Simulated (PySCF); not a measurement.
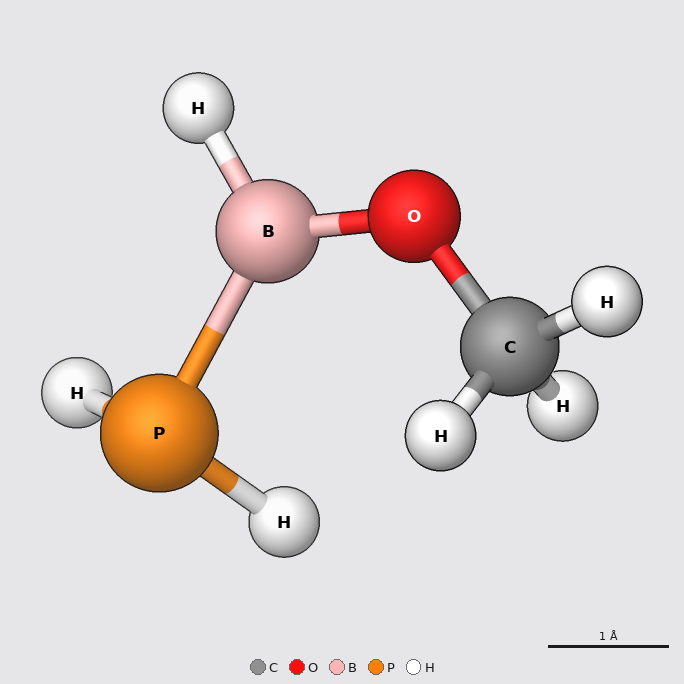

Rendered structure (ball-and-stick style). Every bond is drawn as one stick, whatever its order.

The geometry was computed by an optimisation with PBE0-D3(BJ)/def2-SVP. No frequency run is at hand to confirm it as a minimum.

What does the picture show?

The molecule is CH6BOP. As SMILES it reads `COBP`. It has no ring. Among its groups: B–H bond. This geometry has C1 symmetry. Coordination: 1 C tetrahedral; 1 O bent; 1 B trigonal planar; 1 P trigonal pyramidal.

Run time: the PBE0-D3(BJ)/def2-SVP geometry optimisation behind this (10 atoms in its input) took 21 s on one thread (processor not recorded).
